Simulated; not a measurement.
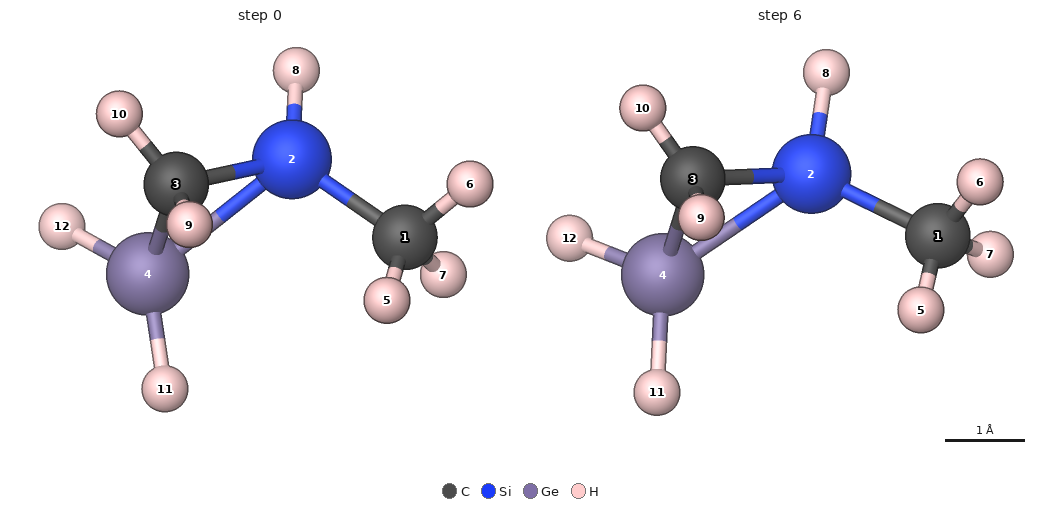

The structure of C2H8GeSi (coarse preliminary run) before (left) and after (right) a relaxation, at one scale.

A ball-and-stick model, seen at a tilt.

The start comes from a force field.

Method: RKS PBE-D4/def2-SVP.

Input
```yaml
crystal:
  periodic: [false, false, false]
  atoms:
    - {symbol: C, position_ang: [-0.923200, 1.448700, -0.623700]}
    - {symbol: Si, position_ang: [-0.533000, 0.242200, 0.679000]}
    - {symbol: C, position_ang: [1.180100, -0.299100, 0.663700]}
    - {symbol: Ge, position_ang: [0.423500, -1.706400, -0.317600]}
    - {symbol: H, position_ang: [-0.133900, 1.577700, -1.376900]}
    - {symbol: H, position_ang: [-1.159200, 2.494300, -0.162100]}
    - {symbol: H, position_ang: [-1.858900, 1.161300, -1.163700]}
    - {symbol: H, position_ang: [-1.382300, -0.059000, 1.797200]}
    - {symbol: H, position_ang: [1.886200, 0.345300, 0.097500]}
    - {symbol: H, position_ang: [1.585700, -0.620500, 1.696000]}
    - {symbol: H, position_ang: [0.691400, -1.630900, -1.799900]}
    - {symbol: H, position_ang: [0.300600, -3.008900, 0.544400]}
basis:
  gaussian: {orbitals: def2-SVP}
hamiltonian: {xc: pbe, dispersion: d4}
relax: {f_tol: 0.03, max_steps: 200}
```

Run as
```bash
dft run in.yaml --threads 4 --pin off --events-out ev --progress --plain --max-ram 10444MiB
```

Q: Summarise the run.

A: The energy falls by 18.6 kcal/mol in 5 accepted moves (6 points after the start). The largest force component goes from 3.6 to 0.023 eV/Å. The line search rejected the trial step at point 3 of the run, counted from 0. The largest move after the best rigid fit is that of H7, 0.43 Å. Largest moves by element: H 0.43 Å, Si 0.22 Å, C 0.17 Å, Ge 0.10 Å. Near-neighbour distances that change, for instance: C3–Ge4 1.875 → 2.034 Å, Si2–C3 1.797 → 1.901 Å, Si2–H8 1.436 → 1.504 Å, C1–Si2 1.818 → 1.886 Å. Bond angles that change, for instance: H11–Ge4–H12 126.6° → 113.4°, C1–Si2–Ge4 109.2° → 121.4°, C1–Si2–H8 124.8° → 114.0°. Cost: 10 s on 4 threads of Arm Neoverse V1, with other jobs on the host.
